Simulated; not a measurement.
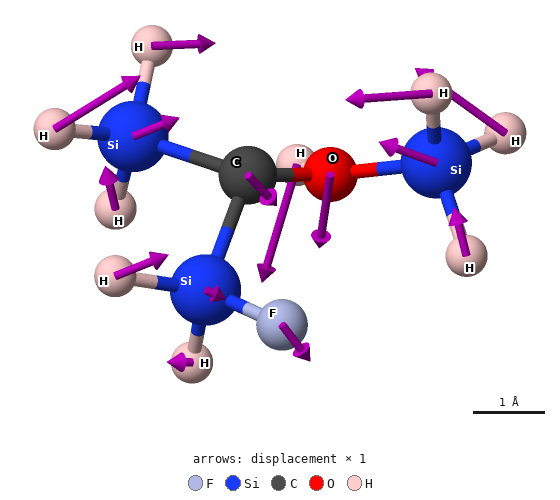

This is a relaxation of CH9FOSi3. The starting structure is drawn; purple arrows show the displacements, at their true length. The two geometries are superimposed by the best rigid fit.

A ball-and-stick model, seen from a free direction.

The run was meant to prepare an end point of a later path (hydrogen shift) calculation, from a guessed geometry; whether the relaxed structure still is that end point isn't judged here.

These are results of UKS PBE-D4/STO-3G, not measurements.

Input file:
```yaml
crystal:
  periodic: [false, false, false]
  atoms:
    - { symbol: F, position_ang: [-1.9343, -1.0145, -1.4193] }
    - { symbol: Si, position_ang: [-0.4153, -1.2387, -1.2215] }
    - { symbol: C, position_ang: [0.2202, 0.1793, -0.147] }
    - { symbol: Si, position_ang: [2.1961, -0.1884, -0.227] }
    - { symbol: O, position_ang: [-0.2504, 0.2994, 1.2009] }
    - { symbol: Si, position_ang: [-1.6613, 1.1672, 1.5073] }
    - { symbol: H, position_ang: [-0.2173, -2.5612, -0.569] }
    - { symbol: H, position_ang: [0.2574, -1.2277, -2.5741] }
    - { symbol: H, position_ang: [0.58624, -0.01073, 1.62979] }
    - { symbol: H, position_ang: [2.8769, 0.8467, 0.543] }
    - { symbol: H, position_ang: [2.4371, -1.5224, 0.3922] }
    - { symbol: H, position_ang: [2.6247, -0.153, -1.6123] }
    - { symbol: H, position_ang: [-2.8682, 0.315, 1.1701] }
    - { symbol: H, position_ang: [-1.7004, 2.3748, 0.6712] }
    - { symbol: H, position_ang: [-1.7077, 1.5282, 2.9405] }
magnetization:
  spin_polarized: true
basis:
  gaussian: { orbitals: STO-3G }
hamiltonian:
  xc: pbe
  dispersion: d4
relax:
  f_tol: 0.02
  max_steps: 50
```

Launched with:
```bash
dft run input.yaml --threads 1 --pin off --max-ram 2048MiB --backend cpu --events-out ev --progress --plain --runs-dir out
```

**What happened in the run?**

Over 23 accepted moves (24 points after the start) the energy falls by 5.654 eV. Largest force component: 7.4 eV/Å at the start, 0.0045 eV/Å at the end. The line search rejected the trial step at point 19 of the run, counted from 0. The forces were under the threshold at step 18 (counted from 0), but the run went on from there. The largest move after the best rigid fit is that of H9, 1.83 Å. By element the largest moves are H 1.83 Å, O 1.44 Å, Si 0.96 Å, C 0.82 Å, F 0.75 Å. Near-neighbour distances that change, for instance: Si4–Si6 4.441 → 3.125 Å, O5–Si6 1.685 → 2.713 Å, C3–Si6 2.693 → 1.909 Å, Si2–Si6 3.845 → 3.139 Å. New bonds form: C3–Si6 (2.69 → 1.91 Å). Bonds break: O5–Si6 (1.68 → 2.71 Å). Among the angles between lasting bonds that change: Si2–C3–Si4 99.8° → 109.1°, Si2–C3–O5 119.2° → 112.1°, C3–O5–H9 96.0° → 101.6°. Among other motions, groups turn about C3–O5 by about 50°. Cost: 120 s on 1 thread of Intel(R) Xeon(R) Platinum 8488C (Sapphire Rapids), on a shared host, peak memory 0.21 GiB.

Limits of the set-up: STO-3G is a minimal basis, so the numbers are rough.
